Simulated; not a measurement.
# Simulated STM of Mo2NO2 MXene, 2 layers, AB, part 3 of 3

What would an STM show on Mo2NO2 MXene, 2 layers, AB at several biases?

Plane-wave DFT, PBE-D3(BJ), built-in PAW (the session's first sound run).

So far, work function, upper face (eV): step 3 (band densities for the images, PBE D3(BJ)) 6.11; step 4 (another functional: hamiltonian.xc = "lda") 6.47.

### 5. Another functional: hamiltonian.xc = "rpbe"

This step: plane-wave DFT, RPBE, built-in PAW; Tersoff-Hamann images, but for the change named below.

The geometry is kept and the functional is RPBE; other changes against the main runs: but for the change named below files and no dispersion term, which doesn't act on the electrons.

input.yaml reads:

```yaml
crystal:
  lattice:
    - [3.1421506448, 0.0, 0.0]
    - [-1.5710753224, 2.7211822809, 0.0]
    - [0.0, 0.0, 28.2337950918]
  atoms:
    - { symbol: O, position: [0.3333333333, 0.6666666667, 0.30105765] }
    - { symbol: Mo, position: [0.6666666667, 0.3333333333, 0.3378769999] }
    - { symbol: "N", position: [0.0, 0.0, 0.3748161036] }
    - { symbol: Mo, position: [0.3333333333, 0.6666666667, 0.4117768087] }
    - { symbol: O, position: [0.6666666667, 0.3333333333, 0.4484145733] }
    - { symbol: O, position: [0.6666666667, 0.3333333333, 0.5515854267] }
    - { symbol: Mo, position: [0.0, 0.0, 0.5882231913] }
    - { symbol: "N", position: [0.3333333333, 0.6666666667, 0.6251838964] }
    - { symbol: Mo, position: [0.6666666667, 0.3333333333, 0.6621230001] }
    - { symbol: O, position: [0.0, 0.0, 0.69894235] }
kpoints:
  mp_grid: { grid: [24, 24, 1] }
hamiltonian:
  xc: rpbe
scf:
  occupations: { method: fermi_dirac, width: 0.05 }
  convergence: { dr2_threshold: 1.0e-09 }
  n_extra_bands: 18
efield:
  axis: 3
  dipole_correction: true
  ramp_position: 0.97
  ramp_width: 0.06
output:
  band_densities: [{ e_range: [-2.0, 0] }, { e_range: [0, 2.0] }]
  write_potential: true
  write_density: true
  volumetric_format: npy
```

Command:

```console
dft run input.yaml --threads 4 --pin off --max-ram 6144MiB --backend cpu --events-out ev --progress --plain --runs-dir out
```

Numbers of over 12 decimals in the logs are rounded to 6 here.

Output:

```text
[...]
Crystal: 10 atoms, lattice volume = 241.409 Å³
Basis set: ecut = 420 eV, 4679 PW (Γ)
Bands: 63, of which v1, the nominal top of the filled ones, is band 45 counted from 1 (44 counted from 0)
Symmetry: 6 space group operations
k-points: 61 of 576 (time reversal used)
[...]
SCF iter   1: F=—  HF=-22900.216613 eV  |F-HF|=—  |Δ(HF+E_count)|=         —  Δρ=8.29e-3  dr2=1.39e-1  ethr=1.77e-3  p=0.000 e·Å  D=3.55e-14 V/Å  ΔV_dip=-0.00 eV  dr2_dipole=6.31e-7  V_vac-E_F(+/−)=6.04/6.04 eV  ⟨swp⟩=8.6  Hψ=19531  notcnv=0  defer=272
[...]
SCF iter   9: F=-22900.197706 eV  HF=-22900.197706 eV  |F-HF|=9.09e-11  |Δ(HF+E_count)|=   6.23e-9  Δρ=1.91e-7  dr2=1.46e-10  ethr=1.11e-12  p=-0.000 e·Å  D=-2.90e-9 V/Å  ΔV_dip=0.00 eV  dr2_dipole=9.26e-15  V_vac-E_F(+/−)=5.96/5.96 eV  ⟨swp⟩=17.8  Hψ=16425  notcnv=0
SCF 1 converged in 9 iterations: F = -22900.197706 eV  dr2 = 1.46e-10
[...]
SCF converged after 9 iterations
Free energy (F): -22900.197706 eV
[...]
Internal energy: -22900.150829 eV  (E = F + TS)
E sigma→0 (E₀):  -22900.174268 eV
Entropy (-TS):   -0.046877 eV (-4.688 meV/atom)
Fermi energy:    3.761548 eV
Dipole field:    D = 0.000000 V/Å  (p = 0.000000 e·Å, saw-weighted, corrected)
Work function:   Φ+ = 5.9633 eV   Φ− = 5.9633 eV
[...]
--- Band table (eV; the first three rows and the last of 61) ---
  k-point 0: bands = [... 41 lower, 1.2661, 1.2665, 1.2665, 3.4080, 3.4520, 4.4900, 4.4900, 4.4921, ... 14 higher]
  k-point 1: bands = [... 41 lower, 1.4611, 1.4682, 1.4776, 3.3504, 3.3898, 4.5031, 4.5056, 4.5591, ... 14 higher]
  k-point 2: bands = [... 41 lower, 1.7529, 1.7910, 1.8009, 3.2490, 3.2816, 4.5487, 4.5518, 4.7061, ... 14 higher]
  k-point 60: bands = [... 41 lower, 2.9138, 2.9138, 2.9917, 3.0545, 3.0545, 5.2758, 5.3059, 5.3059, ... 14 higher]
--- Band densities, each state counted as filled ---
  window                                       electrons  max residual (eV)  cut levels
  e_range: [-2, 0]                              9.798611             6.2e-6           0
  e_range: [0, 2]                              13.611111             5.0e-4           0
```

The job ended after 39 s (4 threads of Arm Neoverse V1, shared host; peak memory 1.3 GiB; 2.6 min of CPU time).

This step gave:

* energy at zero smearing: -22900.1743 eV
* work function, upper face: 5.963 eV
* dipole along the normal: 1.53e-7 e·Å
* decay constant at -2 V: 1.501 Å⁻¹
* decay constant at +2 V: 1.238 Å⁻¹

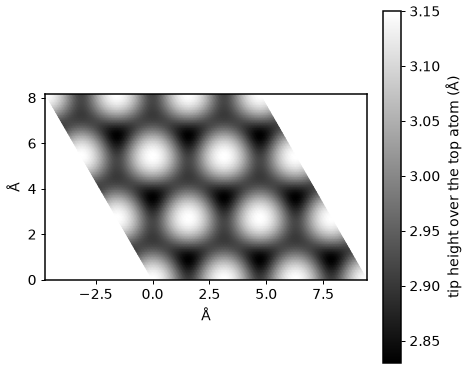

Tip height over the top atom over a1 and a2. Constant current at the density 1.552e-05 e/Å^3, sample bias -2 V. The cell is repeated, with its origin at the lower left corner.

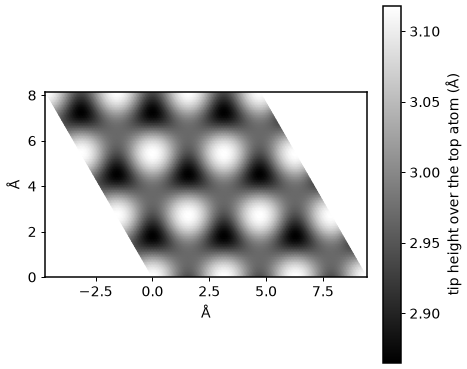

Tip height over the top atom over a1 and a2. Constant current at the density 1.404e-05 e/Å^3, sample bias +2 V. The cell is repeated, with its origin at the lower left corner.

The work function comes to 5.96 eV, -0.14 eV from the first level.

### 6. Varying the input

This step: plane-wave DFT, PBE-D3(BJ), built-in PAW; Tersoff-Hamann images.

A run with a changed input: it repeats the earlier run that gave the images with kpoints.mp_grid.grid from [24, 24, 1] to [6, 6, 1]; its output block differs too.

Changes to input.yaml since step 5:

```diff
@@ -17,5 +17,6 @@
 kpoints:
-  mp_grid: { grid: [24, 24, 1] }
+  mp_grid: { grid: [6, 6, 1] }
 hamiltonian:
-  xc: rpbe
+  xc: pbe
+  dispersion: d3bj
 scf:
```

Output:

```text
[...]
Crystal: 10 atoms, lattice volume = 241.409 Å³
Basis set: ecut = 420 eV, 4679 PW (Γ)
Bands: 63, of which v1, the nominal top of the filled ones, is band 45 counted from 1 (44 counted from 0)
Symmetry: 6 space group operations
k-points: 7 of 36 (time reversal used)
[...]
SCF iter   1: F=—  HF=-22864.960947 eV  |F-HF|=—  |Δ(HF+E_count)|=         —  Δρ=8.17e-3  dr2=1.34e-1  ethr=1.77e-3  p=0.000 e·Å  D=3.55e-14 V/Å  ΔV_dip=-0.00 eV  dr2_dipole=1.46e-5  V_vac-E_F(+/−)=6.11/6.11 eV  ⟨swp⟩=8.6  Hψ=2246  notcnv=0  defer=30
[...]
SCF iter  11: F=-22864.943783 eV  HF=-22864.943783 eV  |F-HF|=5.09e-11  |Δ(HF+E_count)|=  6.04e-10  Δρ=1.14e-7  dr2=3.82e-11  ethr=1.11e-12  p=0.000 e·Å  D=4.27e-9 V/Å  ΔV_dip=-0.00 eV  dr2_dipole=4.85e-16  V_vac-E_F(+/−)=6.09/6.09 eV  ⟨swp⟩=17.3  Hψ=1763  notcnv=0
SCF 1 converged in 11 iterations: F = -22864.943783 eV  dr2 = 3.82e-11
[...]
SCF converged after 11 iterations
Free energy (F): -22864.943783 eV
[...]
Internal energy: -22864.882177 eV  (E = F + TS)
E sigma→0 (E₀):  -22864.912980 eV
Entropy (-TS):   -0.061606 eV (-6.161 meV/atom)
Fermi energy:    3.645981 eV
Dipole field:    D = -0.000000 V/Å  (p = -0.000000 e·Å, saw-weighted, corrected)
Work function:   Φ+ = 6.0892 eV   Φ− = 6.0892 eV
[...]
--- Band table (eV; the first three rows and the last of 7) ---
  k-point 0: bands = [... 41 lower, 1.1429, 1.1433, 1.1433, 3.2912, 3.3359, 4.3676, 4.3676, 4.3699, ... 14 higher]
  k-point 1: bands = [... 41 lower, 1.9066, 2.2706, 2.2816, 3.1913, 3.2271, 4.6706, 4.6734, 4.8347, ... 14 higher]
  k-point 2: bands = [... 41 lower, 1.8035, 3.0544, 3.0589, 3.8265, 3.8856, 4.8947, 4.9181, 5.2251, ... 14 higher]
  k-point 6: bands = [... 41 lower, 2.7874, 2.7874, 2.8658, 2.9303, 2.9303, 5.1522, 5.1833, 5.1833, ... 14 higher]
--- Band densities, each state counted as filled ---
  window                                       electrons  max residual (eV)  cut levels
  e_range: [-2, 0]                             10.111111             3.7e-6           0
  e_range: [0, 2]                              13.444444             1.4e-4           0
```

Run time: 4.7 s. Hardware: 4 threads; peak memory 0.65 GiB.

| quantity | this run | earlier run | difference |
| --- | --- | --- | --- |
| work function, upper face (eV) | 6.089 | 6.107 | -0.017 |
| decay constant at -2 V (Å⁻¹) | 1.518 | 1.518 | 5.5e-4 |
| corrugation at -2 V, setpoint from 3 Å (Å) | 0.3138 | 0.3222 | -0.0084 |
| decay constant at +2 V (Å⁻¹) | 1.262 | 1.265 | -0.0028 |
| corrugation at +2 V, setpoint from 3 Å (Å) | 0.2413 | 0.2607 | -0.019 |

What moves beyond 0.01 in its unit (for the dipole 0.5 % and 5e-5 e·Å, for corrugations under 0.1 Å a tenth of their size): corrugation at +2 V, setpoint from 3 Å (-0.0194 Å) and work function, upper face (-0.0173 eV).

The change shows in the results, which are not taken further.

### 7. A changed input

An input spoilt on purpose, to show how the run answers: it repeats the earlier run that gave the images with efield.axis from 3 to 2, and scf.max_iter set to 60; its output block differs too.

Changes to input.yaml since step 6:

```diff
@@ -17,3 +17,3 @@
 kpoints:
-  mp_grid: { grid: [6, 6, 1] }
+  mp_grid: { grid: [24, 24, 1] }
 hamiltonian:
@@ -25,4 +25,5 @@
   n_extra_bands: 18
+  max_iter: 60
 efield:
-  axis: 3
+  axis: 2
   dipole_correction: true
```

Output:

```text
scf.n_extra_bands = 18 over 45 filled bands (N_el = 90.0): the run solves 63 bands
Engine: dft, aarch64-unknown-linux-gnu
Pseudopotentials: kind: paw
Pseudopotential: O, paw, valence charge 6, recommended cutoff 420 eV (normal), O.paw
Pseudopotential: Mo, paw, valence charge 14, recommended cutoff 420 eV (normal), Mo.paw
Pseudopotential: N, paw, valence charge 5, recommended cutoff 420 eV (normal), N.paw
Functional definition: PBE
  parameter kappa = 0.804
  parameter beta = 0.066725
  exchange = pbe_x(kappa = kappa, mu = beta*pi^2/3)
  correlation = pbe_c(beta = beta)
Crystal: 10 atoms, lattice volume = 241.409 Å³
Basis set: ecut = 420 eV, 4679 PW (Γ)
Bands: 63, of which v1, the nominal top of the filled ones, is band 45 counted from 1 (44 counted from 0)
Symmetry: 2 space group operations
k-points: 157 of 576 (time reversal used)
Non-local potential: O, projectors of the file, l = 0: 2, l = 1: 2, l = 2: 1
Non-local potential: Mo, projectors of the file, l = 0: 3, l = 1: 2, l = 2: 2, l = 3: 1
Non-local potential: N, projectors of the file, l = 0: 2, l = 1: 2, l = 2: 1
PAW form: soft (Blöchl's): semilocal exchange-correlation on the pseudo side does not see the compensation charge
PAW one-centre angular grid: O, 110 points (default); XC on 64 Gauss nodes
PAW one-centre angular grid: Mo, 590 points (default); XC on 64 Gauss nodes
PAW one-centre angular grid: N, 110 points (default); XC on 64 Gauss nodes
Initial density: superposition of atomic densities (neutral atoms: chi_scale 0, normalization atom), corrected by the library's trained network
Initial wavefunctions: pseudopotential atomic-orbital guess
Functional: x = pbe(κ = 0.804, μ = 0.219515), c = pbe(β = 0.066725)
Error: efield: ion 2 (N) at fractional coordinate 0.0000 along the field axis lies inside the sawtooth ramp with 2 of the planes that the density is read on at each end, [0.8867, 0.1133] — the ramp must sit in vacuum (an ion there feels the fictitious reversed slope); set or move the ramp (efield.ramp_position / ramp_width) or move the geometry
```

Elapsed: 0.49 s, on 4 threads; peak memory 1 GiB.

The program refused the input before any cycle.

The program's message: “Error: efield: ion 2 (N) at fractional coordinate 0.0000 along the field axis lies inside the sawtooth ramp with 2 of the planes that the density is read on at each end, [0.8867, 0.1133] — the ramp mu …”

The fault put into the input: the field along an axis without vacuum.

### 8. Results

```
work function                                                       : 6.11 eV
filled states, sample bias -1.2 V, setpoint the mean density at 3 Å : corrugation 0.31 Å, highest over O
filled states, sample bias -1.2 V, setpoint the mean density at 5 Å : corrugation 0.073 Å, highest over O
filled states, sample bias -2 V, setpoint the mean density at 3 Å   : corrugation 0.32 Å, highest over O
filled states, sample bias -2 V, setpoint the mean density at 5 Å   : corrugation 0.079 Å, highest over O
filled states, sample bias -2.8 V, setpoint the mean density at 3 Å : corrugation 0.30 Å, highest over O
filled states, sample bias -2.8 V, setpoint the mean density at 5 Å : corrugation 0.073 Å, highest over O
empty states, sample bias +1.2 V, setpoint the mean density at 3 Å  : corrugation 0.28 Å, highest over O
empty states, sample bias +1.2 V, setpoint the mean density at 5 Å  : corrugation 0.055 Å, highest over O
empty states, sample bias +2 V, setpoint the mean density at 3 Å    : corrugation 0.26 Å, highest over O
empty states, sample bias +2 V, setpoint the mean density at 5 Å    : corrugation 0.039 Å, highest over O
empty states, sample bias +2.8 V, setpoint the mean density at 3 Å  : corrugation 0.059 Å, highest over O
empty states, sample bias +2.8 V, setpoint the mean density at 5 Å  : corrugation 0.0090 Å, too flat to name a site
```

In words: The bright spots lie over O in the filled states and over O in the empty states, with corrugations from 0.0090 to 0.32 Å. Between 3 and 5 Å the density falls as exp(−2κz) with κ from 1.08 to 1.52 Å⁻¹, so the current drops by a factor of 8.7 to 21 per ångström. The Tersoff-Hamann model takes an s-wave tip and leaves out forces between tip and sample. The first relaxation ran with spin and lost its moment, and the later runs have none; other magnetic states were not tried. Spin-orbit coupling is left out, which matters for the bands of elements this heavy. The MXene's terminations sit over the metal atoms of its far layer; the site over carbon or nitrogen, which some compounds prefer, was not run.

[Logs are printed without paths, hosts, clocks, repeated set-up lines and the standing remarks that a program may print on its own settings, such as how far it seeks lower states.]

[Hosts, paths, dates, database ids (printed as entryN), source tags and the programs' standing remarks are cut or masked in the printed files.]
